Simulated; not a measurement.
Consider MoCl2 (1T sheet).

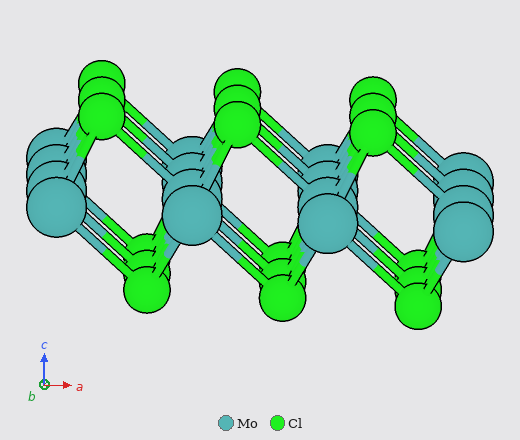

The structure (molybdenum teal, chlorine green). 3×3×1 cells are drawn. Some periodic images of atoms are drawn too.

The cell holds 3 atoms: 1 Mo and 2 Cl. Cell: a = 3.178 Å, b = 3.178 Å, c = 30.112 Å, α = 90.0°, β = 90.0°, γ = 120.0°. Vacuum lies along c.

```xyz
3
Lattice="0.0000 2.2475 2.2475 2.2475 -2.2475 0.0000 17.3850 17.3850 -17.3850" Properties=species:S:1:pos:R:3
Mo    5.5298    5.5298   -5.5298
Cl    8.0012    5.7537   -5.7537
Cl    5.3059    5.3059   -3.0585
```

The structure was relaxed with PBE. The structure was generated from a model, not taken from a measurement. The runs that relaxed it are not among those shown. The program's search for lower electronic states was switched off, so nothing shows that the state found is the lowest. PAW set soft_2, made with PBE.

A constrained-RPA run (non-magnetic PBE; Mo t2g, bands v2 to c1, 6×6×1 mesh, medium accuracy) builds 3 functions on bands 4.1 eV wide, with 4.0 electrons in the window. The bare on-site interaction is 10.6 eV and the bare J 0.38 eV.

Q: Estimate U, U′ and J.

On the Mo t2g shell, U = 3.02 eV (28 % of the bare value), U′ = 2.46 eV, J = 0.25 eV.

The parent state is non-magnetic and the interaction static (zero frequency); U depends on the window and the orbitals, so it belongs to this model alone.

Run time: 30 s on 8 threads of Arm Neoverse V2, shared host (SCF and constrained RPA, PBE, MoCl2, 3 atoms, k-mesh 12×12×1, cutoff 420 eV, screening k-mesh 6×6×1).

[Paths, hosts, dates, memory and timing lines, banners, echoed tables and standing remarks are left out of the program output.]

[Logs are printed without paths, hosts, clocks, repeated set-up lines and the standing remarks that a program may print on its own settings, such as how far it seeks lower states.]

[Runs of the session that timed out or met a known fault of the program may be left out.]

[Hosts, paths, dates, database ids (printed as entryN), source tags and the programs' standing remarks are cut or masked in the printed files.]
